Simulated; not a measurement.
**CH4ClFSi: density, localisation and related maps**

Input

```
crystal:
  periodic: [false, false, false]
  atoms:
    - { symbol: Si, position_ang: [0.0, 0.0, 0.0] }
    - { symbol: H, position_ang: [0.7956, 0.0, 1.4569] }
    - { symbol: C, position_ang: [2.003, 0.0, 0.5226] }
    - { symbol: H, position_ang: [2.3507, -1.0463, 0.3944] }
    - { symbol: H, position_ang: [2.0515, 0.5276, -0.4528] }
    - { symbol: H, position_ang: [2.655, 0.5187, 1.2561] }
    - { symbol: F, position_ang: [-0.7489, 1.2974, -0.5295] }
    - { symbol: Cl, position_ang: [-1.0032, -1.7381, -0.7093] }
basis:
  gaussian: { orbitals: def2-SVP }
hamiltonian:
  xc: pbe
  dispersion: d4
relax:
  f_tol: 0.15
  max_steps: 25
  restrain:
    - { distance: [1, 2], at: 2.31, k: 30.0 }
    - { distance: [0, 1], at: 1.46, k: 30.0 }
    - { distance: [0, 2], at: 1.87, k: 30.0 }
output:
  orbitals: {}
```

Run with:

```sh
dft run input.yaml --threads 2 --pin off --max-ram 3072MiB --backend cpu --events-out ev --progress --plain --runs-dir out
```

The fields are those of the run's last geometry, not of the input's.

Not at a stationary point (largest force 1.5 eV/Å).

Theory: RKS PBE-D4/def2-SVP.

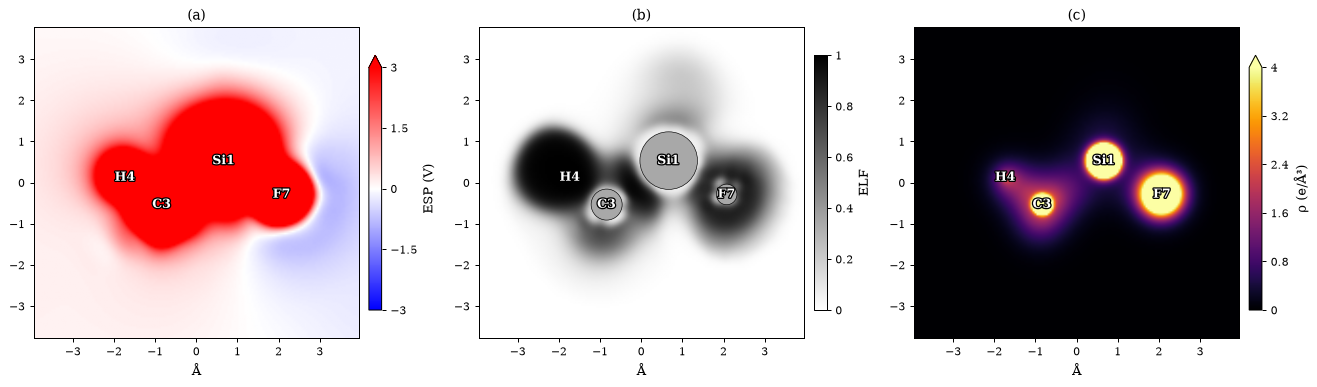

Figure 1. (a) molecular electrostatic potential; (b) electron localisation function; (c) electron density on the plane of atoms Si1, C3 and H4. Grey discs cover the atomic cores in the ELF map.

Question: What do the fields say about this system?

Answer: Atoms in the plane: Si, C, H and F. Si–F (1.63 Å): ρ is about 0.99 e/Å³ halfway; the ELF peaks at about 0.85 in the valence shell of F, 0.6 Å from its nucleus, and is about 0.40 at the midpoint. C–Si (1.85 Å): ρ at the midpoint is about 0.99 e/Å³; the ELF peaks at about 1 between the atoms, as expected for a shared electron pair. C–H (1.11 Å): ρ is about 1.8 e/Å³ halfway; the ELF climbs to about 1 towards the hydrogen, as it does in any bond to H (an ordinary covalent bond to hydrogen). The ELF also peaks beside F7, away from the bonds: lone-pair regions. In this plane, outside the dense part of the molecule, the potential is most negative (−0.9 V) near F7.

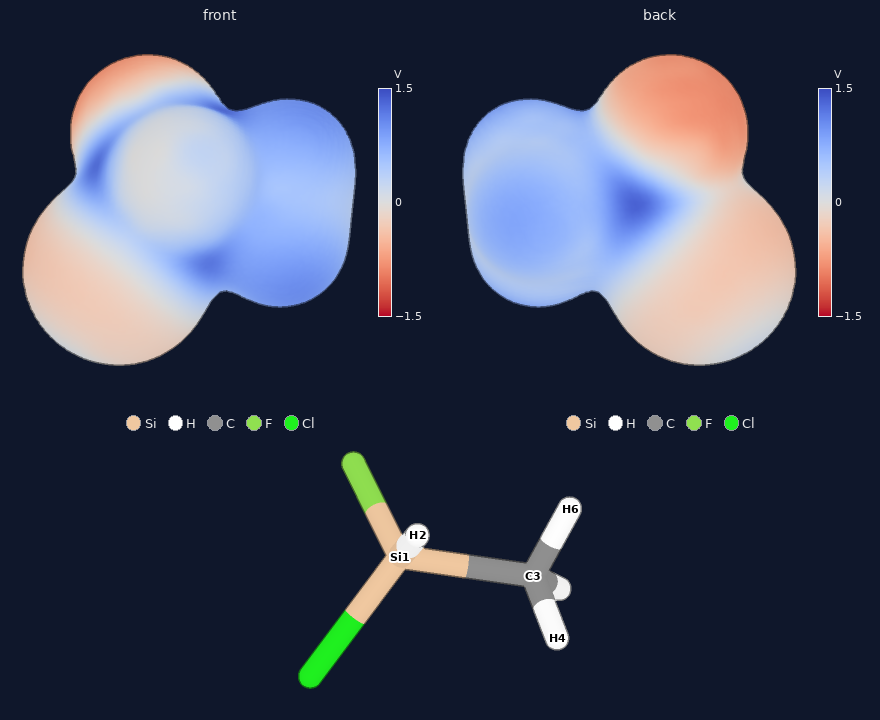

Figure 2. The electrostatic potential painted on the density surface at 0.002 e/bohr³, seen from the front and from behind; the colour scale runs from red (negative) to blue (positive). The bare structure is drawn below in the same view.

Question: Describe the electrostatic potential map.

Answer: The most negative region (about −0.8 V, or −18 kcal/mol for a unit charge) lies over F7, the most positive (about +1.2 V, or +28 kcal/mol for a unit charge) over Si1.

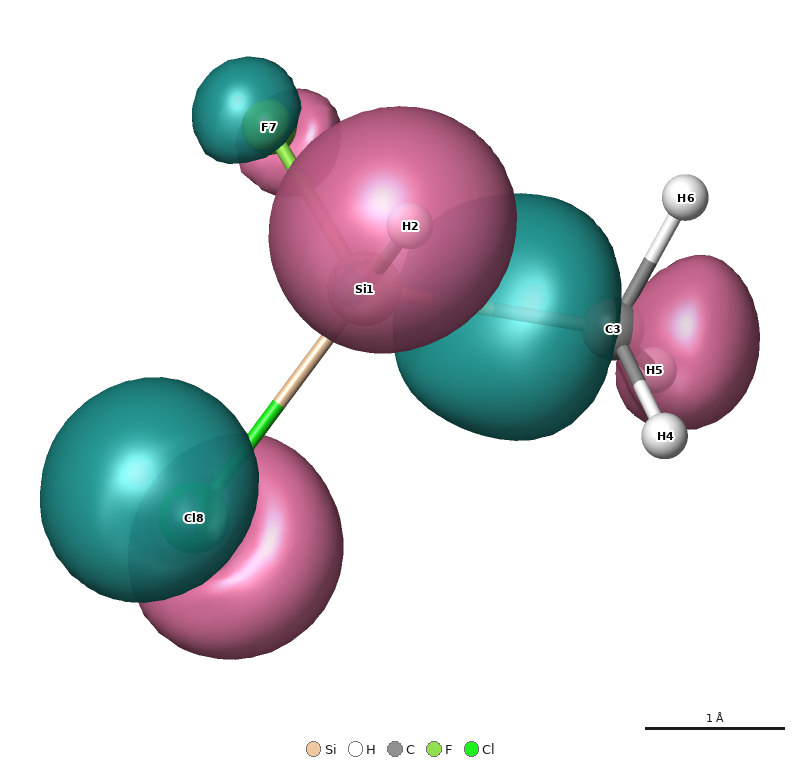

Figure 3. The HOMO at ±0.15 Å⁻³ᐟ² (teal and pink are the two phases), seen across its widest extent.

Question: Describe this orbital and give its energy.

Answer: Its weight (Hirshfeld) is mainly on Cl8 (about 30 %), C3 (about 20 %), Si1 (about 20 %) and H2 (about 15 %). Its energy is −7.30 eV.

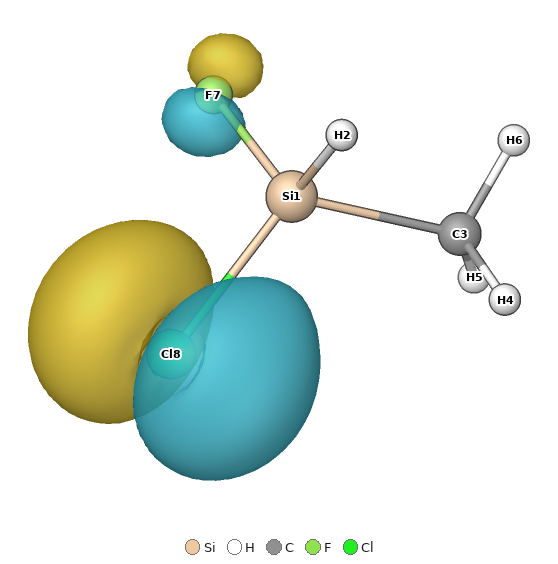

Figure 4. The HOMO−1 at ±0.15 Å⁻³ᐟ² (yellow and cyan are the two phases), seen at a tilt.

Question: What is the character of this orbital?

Answer: Its weight (Hirshfeld) is mainly on Cl8 (about 85 %); largely a lone pair of Cl8. Its energy is −8.01 eV.

Time and hardware: the PBE-D4/def2-SVP relaxation behind this (8 atoms in its input) took 11 s of wall time on 2 threads of Arm Neoverse V2, with a peak memory of 0.14 GiB. The host was shared, so the time is rough. The program was a development build.
